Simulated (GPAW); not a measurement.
## Work function of 1T-CrSSe monolayer at several levels

How far do functional and basis move the work function of 1T-CrSSe monolayer?

Main program and level: GPAW 26.7.0; GPAW, PAW setups; layer in a repeated cell with vacuum, relaxation of atoms and in-plane cell, in the first sound run; inputs show where later runs differ.

### Step 1. Starting point

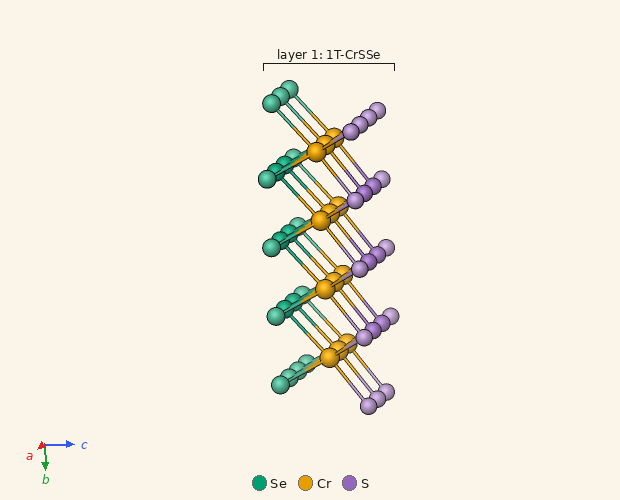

The cell as given, from the side, with the c axis across the page (selenium teal, chromium orange, sulfur purple). 2×3×1 cells are drawn. Some periodic images of atoms are drawn too.

The cell holds 3 atoms: 1 Se, 1 Cr and 1 S. Cell: a = 3.125 Å, b = 3.125 Å, c = 21.148 Å, α = 90.0°, β = 90.0°, γ = 120.0°. Vacuum lies along c.

### Step 2. Relaxing the atoms

The atoms are relaxed first, since the surface dipole, and with it the work function, follows the positions of the outer layers.

File run.py:

```python
import json
import numpy as np
from ase import Atoms
from ase.filters import FrechetCellFilter
from ase.optimize import BFGS
from gpaw import GPAW, PW

slab = Atoms(
    ['Se', 'Cr', 'S'],
    positions=[
        [1.56250, 0.90211, 9.00000],
        [0.00000, 0.00000, 10.68838],
        [-0.00000, 1.80422, 12.14846]],
    cell=[[3.125, 0.0, 0.0], [-1.5625, 2.70633, 0.0], [0.0, 0.0, 21.1485]],
    pbc=[True, True, True],
    magmoms=[0.0, 3.0, 0.0])

slab.calc = GPAW(mode=PW(600), xc='PBE', kpts={'size': (12, 12, 1), 'gamma': True},
                 occupations={'name': 'fermi-dirac', 'width': 0.05}, nbands='160%',
                 convergence={'density': 1e-05}, maxiter=200,
                 symmetry={'tolerance': 1e-3}, txt='slab.txt')
result = {}
# The in-plane cell is free; stress needs a cell that repeats along all three vectors
path = []
opt = BFGS(FrechetCellFilter(slab, mask=[1, 1, 0, 0, 0, 1]), maxstep=0.2)
opt.attach(lambda: path.append((slab.get_potential_energy(), slab.positions.tolist(), slab.get_forces().tolist())))
result['relaxed'] = bool(opt.run(fmax=0.02, steps=45))
result['path'] = path
result['cell'] = slab.cell.tolist()
print('in-plane lattice', slab.cell.cellpar().round(4)[[0, 1, 5]])
energy = slab.get_potential_energy()
fermi = slab.calc.get_fermi_level()
v = slab.calc.get_electrostatic_potential().mean((0, 1)) - fermi
n = slab.calc.get_pseudo_density().mean((0, 1))
L = slab.cell[2, 2]
z = np.arange(len(v)) * L / len(v)
low, high = slab.positions[:, 2].min(), slab.positions[:, 2].max()
below, above = np.interp([low - 6.8, high + 6.8], z, v)
slopes = [np.interp(x, z, np.gradient(v, z)) for x in (low - 6.8, high + 6.8)]
eps = np.array([[slab.calc.get_eigenvalues(k, s) for k in range(len(slab.calc.get_ibz_k_points()))]
                for s in range(slab.calc.get_number_of_spins())]) - fermi
top, bottom = eps[eps < 0].max(), eps[eps > 0].min()
dipole = slab.get_dipole_moment()[2]
print(f'energy {energy:.4f} eV, Fermi level {fermi:.4f} eV, dipole {dipole:.5f} e A')
print(f'potential 6.8 A off the faces, from the Fermi level: lower {below:.4f} eV, upper {above:.4f} eV')
print(f'slope of the potential there: lower {slopes[0]:.5f}, upper {slopes[1]:.5f} eV/A')
print(f'nearest levels on the mesh: {top:.4f} and {bottom:.4f} eV')
print('magnetic moment', round(slab.get_magnetic_moment(), 3))
result.update(energy=energy, fermi=fermi, dipole=dipole, below=below, above=above, slopes=slopes, edges=[top, bottom],
              z=z.tolist(), v=v.tolist(), n=n.tolist(), positions=slab.positions.tolist(),
              forces=slab.get_forces(apply_constraint=False).tolist(), moments=slab.get_magnetic_moments().tolist())
json.dump(result, open('result.json', 'w'))
```

Run with:

```bash
$ OMP_NUM_THREADS=1 OPENBLAS_NUM_THREADS=1 python run.py
```

Log:

```text
Step          Energy          fmax
BFGS:    0      -18.230638        1.024553
BFGS:    1      -18.273729        1.004485
BFGS:    2      -18.390363        1.200405
BFGS:    3      -18.453496        0.703441
BFGS:    4      -18.466485        0.547414
BFGS:    5      -18.492640        0.320876
BFGS:    6      -18.524807        0.330818
BFGS:    7      -18.535915        0.283451
BFGS:    8      -18.539967        0.182323
BFGS:    9      -18.541295        0.109850
BFGS:   10      -18.542112        0.027107
BFGS:   11      -18.542099        0.006730
in-plane lattice [  3.3796   3.3796 120.    ]
energy -18.5327 eV, Fermi level -2.4848 eV, dipole -0.01573 e A
potential 6.8 A off the faces, from the Fermi level: lower 5.6750 eV, upper 5.7395 eV
slope of the potential there: lower -0.01379, upper -0.01375 eV/A
nearest levels on the mesh: -0.0110 and 0.0304 eV
magnetic moment 2.133
```

Run time: 11 min. Hardware: 1 thread of Intel Xeon Platinum 8375C at 2.90GHz (Ice Lake), shared host; peak memory 0.52 GiB.

This step gave:

```
dipole along the normal                    : -0.01573 e·Å
levels nearest the Fermi level on the mesh : -0.01103, 0.03042 eV from the Fermi level
site moments                               : -0.1503, 2.332, -0.1129 μB
sum of the site moments                    : 2.069 μB
```

Table of electrostatic potential energy of an electron (without an applied field's), less the Fermi level, planar mean by z:

| z (Å) | electrostatic potential energy of an electron (without an applied field's), less the Fermi level, planar mean (eV) |
| --- | --- |
| 0 | 5.71 |
| 1 | 5.69 |
| 2 | 5.68 |
| 3 | 5.67 |
| 4 | 5.65 |
| 5 | 5.64 |
| 6 | 5.62 |
| 7 | 5.52 |
| 8 | 3.73 |
| 9 | -17.5 |
| 10 | -3.45 |
| 11 | -10.1 |
| 12 | -16.2 |
| 13 | 3.93 |
| 14 | 5.73 |
| 15 | 5.79 |
| 16 | 5.78 |
| 17 | 5.76 |
| 18 | 5.75 |
| 19 | 5.74 |
| 20 | 5.72 |
| 21 | 5.71 |

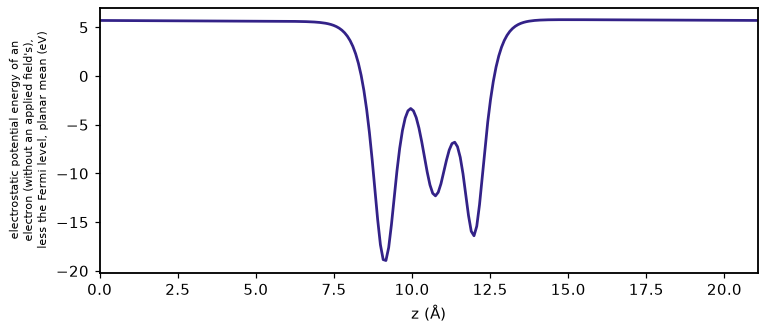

Electrostatic potential energy of an electron (without an applied field's), less the Fermi level, planar mean, plotted against z.

The pseudo valence density, planar mean oscillates, so the rows of the table below give means over windows of 1 Å about each position, cut where the curve ends. Its maxima inside the range that stand out by 2 % of the span (Å: e/Å³): 8.6: 0.352, 9.5: 0.422, 10.8: 0.517, 11.6: 0.480. Its minima: 9.2: 0.209, 10.0: 0.339, 11.1: 0.458.

Pseudo valence density, planar mean against z; means over each step:

| z (Å) | pseudo valence density, planar mean (e/Å³) |
| --- | --- |
| 5 | 1.9e-5 |
| 6 | 3.4e-4 |
| 7 | 0.00689 |
| 8 | 0.116 |
| 9 | 0.305 |
| 10 | 0.378 |
| 11 | 0.476 |
| 12 | 0.402 |
| 13 | 0.128 |
| 14 | 0.00682 |
| 15 | 2.9e-4 |
| 16 | 1.3e-5 |

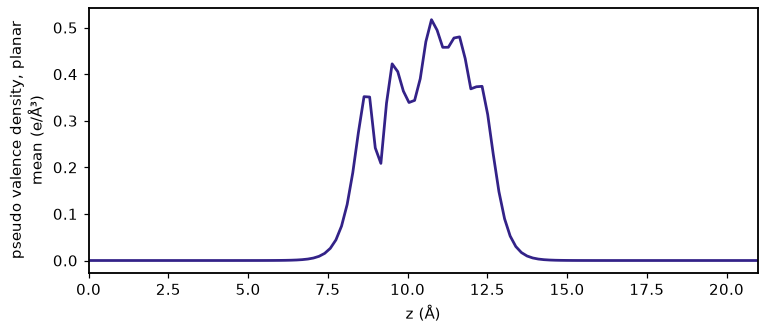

Pseudo valence density, planar mean, plotted against z.

Site moment by atom:

| atom | site moment (μB) |
| --- | --- |
| Se1 | -0.15 |
| Cr2 | 2.33 |
| S3 | -0.11 |

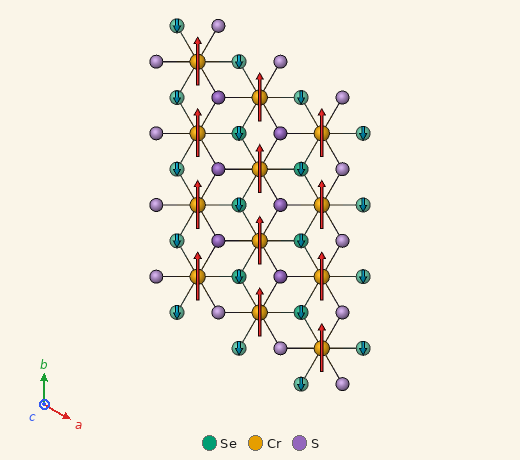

Site moment as arrows, the longest 2.33 μB. Up and down stand for the sign. Arrows give size and sign along the axis of quantisation, drawn up and down the page. Each arrow also spans its atom, so small moments look longer than they are. The two directions have two colours. 2×3×1 cells are drawn. Some periodic images of atoms are drawn too.

The relaxation lowered the energy of the cell by 0.317 eV (energies extrapolated to zero smearing; the optimiser's log prints free energies). The largest force left on a free atom is 0.0067 eV/Å.

### Step 3. Plane waves, PBE

The work function is the vacuum plateau of the electrostatic potential less the Fermi level; a dipole layer lets the two faces have plateaus of their own.

This step: GPAW, PAW setups; slab in vacuum (GPAW 26.7.0).

The cell differs from the one that the last finished run ended in (c 21.148 → 20.866 Å).

Changes to run.py since step 2:

```diff
@@ -3,4 +3,2 @@
 from ase import Atoms
-from ase.filters import FrechetCellFilter
-from ase.optimize import BFGS
 from gpaw import GPAW, PW
@@ -10,22 +8,15 @@
     positions=[
-        [1.56250, 0.90211, 9.00000],
-        [0.00000, 0.00000, 10.68838],
-        [-0.00000, 1.80422, 12.14846]],
-    cell=[[3.125, 0.0, 0.0], [-1.5625, 2.70633, 0.0], [0.0, 0.0, 21.1485]],
-    pbc=[True, True, True],
+        [1.68982, 0.97562, 9.00000],
+        [0.00000, -0.00000, 10.61127],
+        [-0.00000, 1.95124, 11.86641]],
+    cell=[[3.37964, 0.0, 0.0], [-1.68982, 2.92686, 0.0], [0.0, 0.0, 20.8664]],
+    pbc=[True, True, False],
     magmoms=[0.0, 3.0, 0.0])
 
-slab.calc = GPAW(mode=PW(600), xc='PBE', kpts={'size': (12, 12, 1), 'gamma': True},
+slab.calc = GPAW(mode=PW(400), xc='PBE', kpts={'size': (12, 12, 1), 'gamma': True},
                  occupations={'name': 'fermi-dirac', 'width': 0.05}, nbands='160%',
                  convergence={'density': 1e-05}, maxiter=200,
+                 poissonsolver={'dipolelayer': 'xy'},
                  symmetry={'tolerance': 1e-3}, txt='slab.txt')
 result = {}
-# The in-plane cell is free; stress needs a cell that repeats along all three vectors
-path = []
-opt = BFGS(FrechetCellFilter(slab, mask=[1, 1, 0, 0, 0, 1]), maxstep=0.2)
-opt.attach(lambda: path.append((slab.get_potential_energy(), slab.positions.tolist(), slab.get_forces().tolist())))
-result['relaxed'] = bool(opt.run(fmax=0.02, steps=45))
-result['path'] = path
-result['cell'] = slab.cell.tolist()
-print('in-plane lattice', slab.cell.cellpar().round(4)[[0, 1, 5]])
 energy = slab.get_potential_energy()
```

Log:

```text
energy -18.4779 eV, Fermi level -2.4415 eV, dipole -0.01201 e A
potential 6.8 A off the faces, from the Fermi level: lower 5.5970 eV, upper 5.8193 eV
slope of the potential there: lower -0.00005, upper 0.00003 eV/A
nearest levels on the mesh: -0.0111 and 0.0306 eV
magnetic moment 2.132
```

It took 35 s on 1 thread; peak memory 0.25 GiB.

This step gave:

```
dipole along the normal                    : -0.01201 e·Å
levels nearest the Fermi level on the mesh : -0.01107, 0.03055 eV from the Fermi level
upper work function                        : 5.819 eV
lower work function                        : 5.597 eV
site moments                               : -0.1501, 2.330, -0.1126 μB
sum of the site moments                    : 2.067 μB
```

Electrostatic potential energy of an electron (without an applied field's), less the Fermi level, planar mean against z:

| z (Å) | electrostatic potential energy of an electron (without an applied field's), less the Fermi level, planar mean (eV) |
| --- | --- |
| 0 | 5.71 |
| 2 | 5.60 |
| 4 | 5.60 |
| 6 | 5.59 |
| 8 | 2.93 |
| 10 | -4.15 |
| 12 | -14.2 |
| 14 | 5.76 |
| 16 | 5.82 |
| 18 | 5.82 |
| 20 | 5.82 |

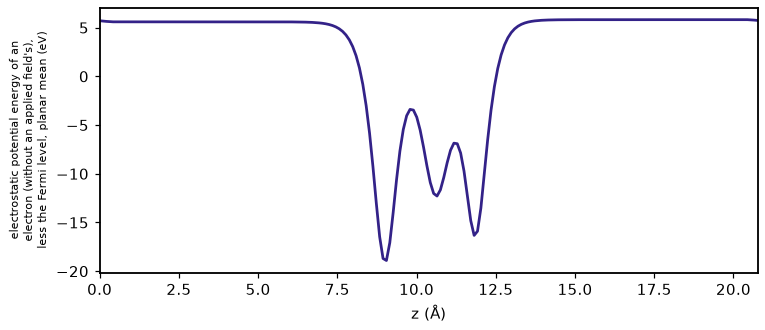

Electrostatic potential energy of an electron (without an applied field's), less the Fermi level, planar mean, plotted against z.

The pseudo valence density, planar mean oscillates, so the rows of the table below give means over windows of 1 Å about each position, cut where the curve ends. Its maxima inside the range that stand out by 2 % of the span (Å: e/Å³): 8.5: 0.352, 9.4: 0.417, 10.6: 0.518, 11.5: 0.482, 12.1: 0.381. Its minima: 8.9: 0.204, 10.0: 0.337, 11.1: 0.453, 11.9: 0.362.

Table of pseudo valence density, planar mean by z; means over each step:

| z (Å) | pseudo valence density, planar mean (e/Å³) |
| --- | --- |
| 5 | 2.7e-5 |
| 6 | 5.1e-4 |
| 7 | 0.0101 |
| 8 | 0.151 |
| 9 | 0.316 |
| 10 | 0.384 |
| 11 | 0.478 |
| 12 | 0.377 |
| 13 | 0.0981 |
| 14 | 0.00476 |
| 15 | 2.0e-4 |
| 16 | 9.4e-6 |

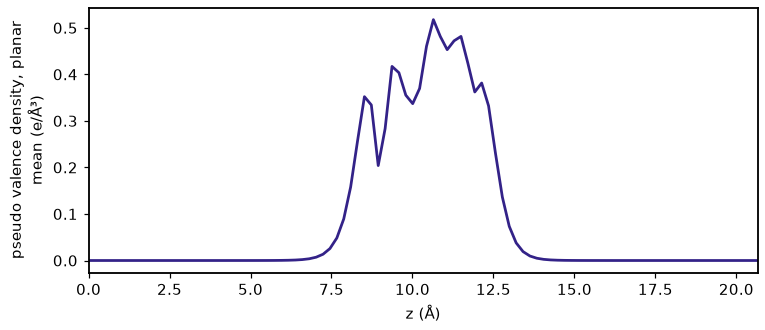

Pseudo valence density, planar mean against z.

The potential is flat to 5.4e-5 eV/Å where it is read, so the vacuum is wide enough.

### Step 4. Self-consistent run: xc = "RPBE"

The same geometry under RPBE, to see how far the functional moves the levels against the vacuum.

Changes to run.py since step 3:

```diff
@@ -15,3 +15,3 @@
 
-slab.calc = GPAW(mode=PW(400), xc='PBE', kpts={'size': (12, 12, 1), 'gamma': True},
+slab.calc = GPAW(mode=PW(400), xc='RPBE', kpts={'size': (12, 12, 1), 'gamma': True},
                  occupations={'name': 'fermi-dirac', 'width': 0.05}, nbands='160%',
```

Log:

```text
energy -17.4126 eV, Fermi level -2.3781 eV, dipole -0.01331 e A
potential 6.8 A off the faces, from the Fermi level: lower 5.5241 eV, upper 5.7703 eV
slope of the potential there: lower -0.00005, upper 0.00003 eV/A
nearest levels on the mesh: -0.0137 and 0.0316 eV
magnetic moment 2.142
```

Run time: 33 s. Hardware: 1 thread; peak memory 0.25 GiB.

This step gave:

- dipole along the normal: -0.01331 e·Å
- levels nearest the Fermi level on the mesh: -0.01366, 0.03159 eV from the Fermi level
- upper work function: 5.770 eV
- lower work function: 5.524 eV
- site moments: -0.1614, 2.373, -0.1237 μB
- sum of the site moments: 2.088 μB

Electrostatic potential energy of an electron (without an applied field's), less the Fermi level, planar mean against z:

| z (Å) | electrostatic potential energy of an electron (without an applied field's), less the Fermi level, planar mean (eV) |
| --- | --- |
| 0 | 5.65 |
| 2 | 5.52 |
| 4 | 5.52 |
| 6 | 5.52 |
| 8 | 2.86 |
| 10 | -4.23 |
| 12 | -14.3 |
| 14 | 5.71 |
| 16 | 5.77 |
| 18 | 5.77 |
| 20 | 5.77 |

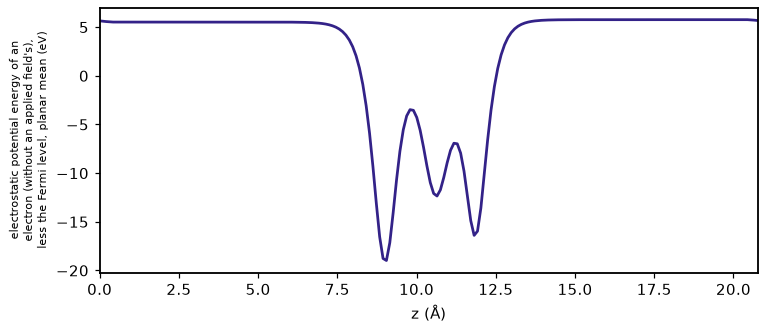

Electrostatic potential energy of an electron (without an applied field's), less the Fermi level, planar mean, plotted against z.

The pseudo valence density, planar mean oscillates, so the rows of the table below give means over windows of 1 Å about each position, cut where the curve ends. Its maxima inside the range that stand out by 2 % of the span (Å: e/Å³): 8.5: 0.352, 9.4: 0.417, 10.6: 0.518, 11.5: 0.481, 12.1: 0.382. Its minima: 8.9: 0.205, 10.0: 0.337, 11.1: 0.453, 11.9: 0.361.

Table of pseudo valence density, planar mean by z; means over each step:

| z (Å) | pseudo valence density, planar mean (e/Å³) |
| --- | --- |
| 5 | 2.9e-5 |
| 6 | 5.4e-4 |
| 7 | 0.00996 |
| 8 | 0.151 |
| 9 | 0.316 |
| 10 | 0.384 |
| 11 | 0.478 |
| 12 | 0.377 |
| 13 | 0.0982 |
| 14 | 0.00475 |
| 15 | 2.1e-4 |
| 16 | 1.0e-5 |

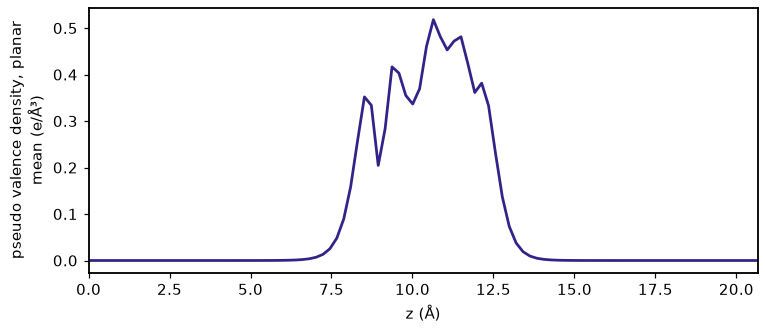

Pseudo valence density, planar mean, plotted against z.

Site moment by atom:

| atom | site moment (μB) |
| --- | --- |
| Se1 | -0.16 |
| Cr2 | 2.37 |
| S3 | -0.12 |

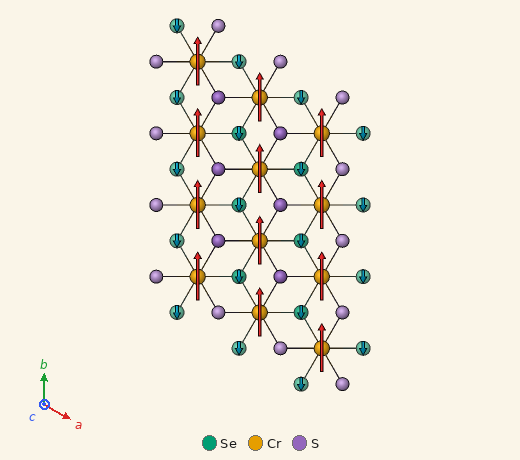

Site moment as arrows, the longest 2.37 μB. Up and down stand for the sign. Arrows give size and sign along the axis of quantisation, drawn up and down the page. Each arrow also spans its atom, so small moments look longer than they are. The two directions have two colours. 2×3×1 cells are drawn. Some periodic images of atoms are drawn too.

Force by atom:

| atom | x (eV/Å) | y (eV/Å) | z (eV/Å) | size |
| --- | --- | --- | --- | --- |
| Se1 | 0.000 | 0.000 | -0.248 | 0.248 |
| Cr2 | 0.000 | 0.000 | -0.046 | 0.046 |
| S3 | 0.000 | 0.000 | 0.294 | 0.294 |

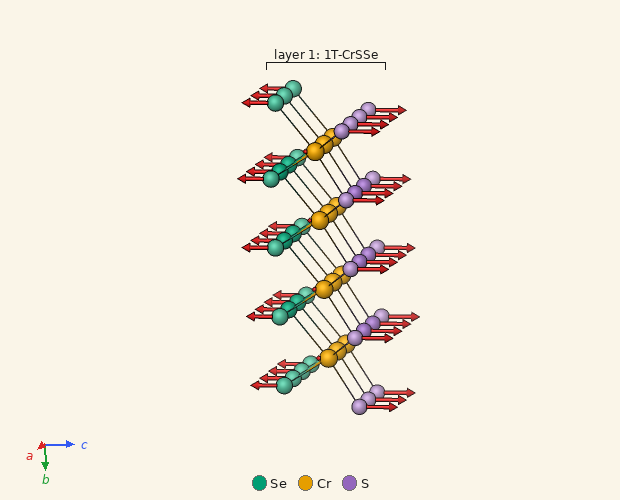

Force as arrows, the longest 0.294 eV/Å. 2×3×1 cells are drawn. Some periodic images of atoms are drawn too.

The upper face's work function is 5.770 eV, against 5.819 eV in the first plane-wave PBE run at this geometry.

### Step 5. Self-consistent run: xc = "vdW-DF2"

The same geometry under vdW-DF2, to see how far the functional moves the levels against the vacuum (the van der Waals functionals take revPBE setups).

Changes to run.py since step 4:

```diff
@@ -15,3 +15,3 @@
 
-slab.calc = GPAW(mode=PW(400), xc='RPBE', kpts={'size': (12, 12, 1), 'gamma': True},
+slab.calc = GPAW(mode=PW(400), xc='vdW-DF2', kpts={'size': (12, 12, 1), 'gamma': True},
                  occupations={'name': 'fermi-dirac', 'width': 0.05}, nbands='160%',
```

Log:

```text
energy -156.6664 eV, Fermi level -2.7199 eV, dipole -0.01176 e A
potential 6.8 A off the faces, from the Fermi level: lower 5.9735 eV, upper 6.1914 eV
slope of the potential there: lower -0.00007, upper 0.00004 eV/A
nearest levels on the mesh: -0.0061 and 0.0328 eV
magnetic moment 2.13
```

The job ended after 44 s (1 thread; peak memory 0.39 GiB).

This step gave:

```
dipole along the normal                    : -0.01176 e·Å
levels nearest the Fermi level on the mesh : -0.006074, 0.03281 eV from the Fermi level
upper work function                        : 6.191 eV
lower work function                        : 5.974 eV
site moments                               : -0.1289, 2.286, -0.09455 μB
sum of the site moments                    : 2.063 μB
```

The upper face's work function is 6.191 eV, against 5.819 eV in the first plane-wave PBE run at this geometry.

### Step 6. OptPBE vdW: xc = "optPBE-vdW"

The same geometry under optPBE-vdW, to see how far the functional moves the levels against the vacuum (the van der Waals functionals take revPBE setups).

Changes to run.py since step 5:

```diff
@@ -15,3 +15,3 @@
 
-slab.calc = GPAW(mode=PW(400), xc='vdW-DF2', kpts={'size': (12, 12, 1), 'gamma': True},
+slab.calc = GPAW(mode=PW(400), xc='optPBE-vdW', kpts={'size': (12, 12, 1), 'gamma': True},
                  occupations={'name': 'fermi-dirac', 'width': 0.05}, nbands='160%',
```

Log:

```text
energy -44.1452 eV, Fermi level -2.6210 eV, dipole -0.01172 e A
potential 6.8 A off the faces, from the Fermi level: lower 5.8263 eV, upper 6.0434 eV
slope of the potential there: lower -0.00006, upper 0.00003 eV/A
nearest levels on the mesh: -0.0094 and 0.0287 eV
magnetic moment 2.134
```

Elapsed: 44 s, on 1 thread; peak memory 0.39 GiB.

This step gave:

```
dipole along the normal                    : -0.01172 e·Å
levels nearest the Fermi level on the mesh : -0.009419, 0.02873 eV from the Fermi level
upper work function                        : 6.043 eV
lower work function                        : 5.826 eV
site moments                               : -0.1475, 2.327, -0.1089 μB
sum of the site moments                    : 2.071 μB
```

The upper face's work function is 6.043 eV, against 5.819 eV in the first plane-wave PBE run at this geometry.

[end of part 1 of 2]

[Logs are printed without paths, hosts, clocks, repeated set-up lines and the standing remarks that a program may print on its own settings, such as how far it seeks lower states.]

[Hosts, paths, dates, database ids (printed as entryN), source tags and the programs' standing remarks are cut or masked in the printed files.]
